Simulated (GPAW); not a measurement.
# Eigenchannels: Rh chain with one Zn atom in line

The transmission of a Rh chain with one Zn atom in line is taken apart here into eigenchannels, independent ways through the junction (PBE in GPAW, DZP basis). They are numbered by size at each energy, so that one number can stand for different waves at different energies. Both spins are treated alike.

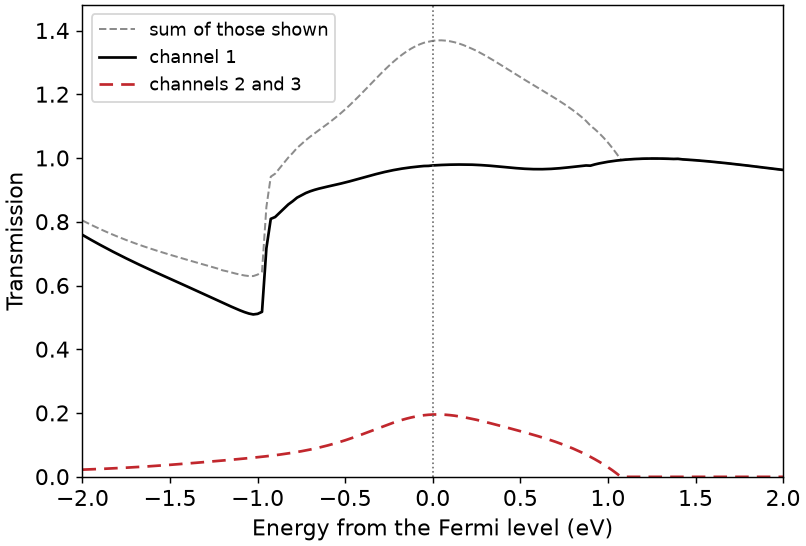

At the Fermi level channel 1, channel 2 and channel 3 pass 0.98, 0.20 and 0.20 of an electron wave for each spin; at low temperature one of them carries about 70 % of the current. In this window channel 2 passes more than a tenth only between −0.57 and 0.75 eV. The leads are straight, evenly spaced chains, which a free chain of such atoms needn't be.

Unless a measurement is named, the values are calculated.

Cost of the run (GPAW, transmission, PBE, LCAO, ZnRh16, 17 atoms, k-mesh 1×1×2, basis dzp, transverse mesh 1×1): 4.7 min of wall time on 1 thread of Arm Neoverse V1, shared host.
